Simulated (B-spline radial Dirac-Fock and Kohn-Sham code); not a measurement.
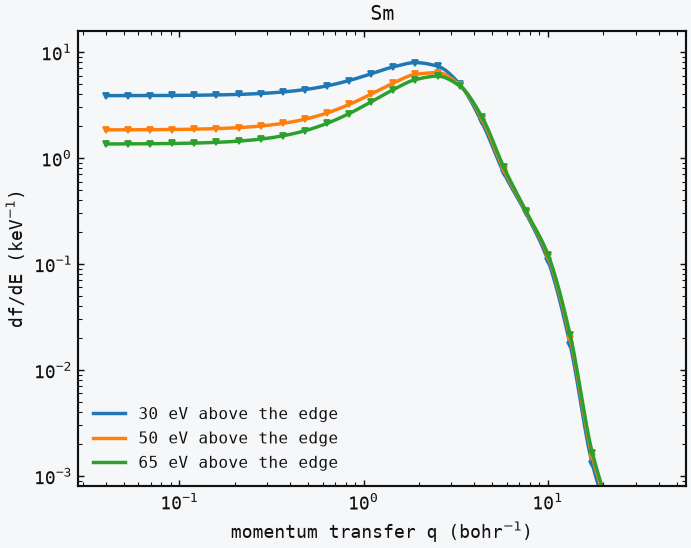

The generalised oscillator strength of one subshell against momentum transfer, at the energies in the key. System: the samarium atom, N4 (4d3/2) edge at 129.0 eV. Computed with a B-spline radial atomic code: first Born approximation, a Dirac–Hartree–Slater potential with a Latter tail, continuum alone (no white lines).

Q: Is there a maximum at finite q at 65 eV above the edge?

A: Yes, 5.93 keV⁻¹ near q = 2.5 bohr⁻¹.

Q: What is the optical limit 65 eV above the edge?

A: 1.36 keV⁻¹.
